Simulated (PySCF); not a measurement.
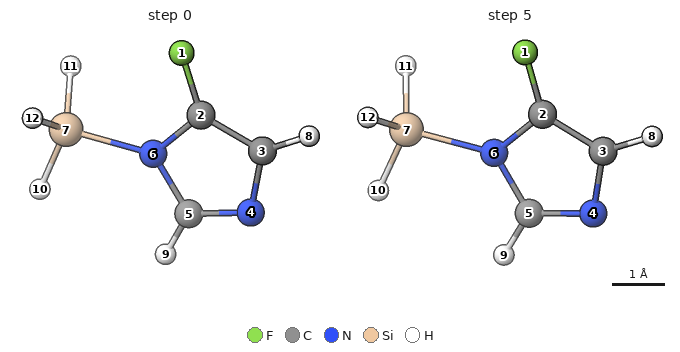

The structure of C3H5FN2Si before (left) and after (right) a relaxation, at one scale.

The picture is a ball-and-stick view, seen at a tilt.

The start comes from GFN2-xTB. Its atoms were then displaced at random by about 0.01 Å.

These are results of PBE0-D3(BJ)/def2-SVP geometry optimisation, gas phase (PySCF), not measurements. 

> What changed between the two?

After 5 geometry steps the energy has fallen by 4.70 kcal/mol. The largest move after the best rigid fit is that of H11, 0.10 Å. By element the largest moves are H 0.10 Å, F 0.08 Å, N 0.05 Å, C 0.04 Å, Si 0.01 Å. Among the contacts that change: C3–H8 1.041 → 1.088 Å, N4–C5 1.261 → 1.302 Å, Si7–H10 1.454 → 1.486 Å, C5–H9 1.058 → 1.091 Å. Among the angles between lasting bonds that change: N6–Si7–H11 105.8° → 109.5°, C2–C3–N4 105.3° → 108.4°, N6–Si7–H12 106.3° → 109.4°. Cost: 63 s on 1 thread of Arm Neoverse N1, with other jobs on the host.
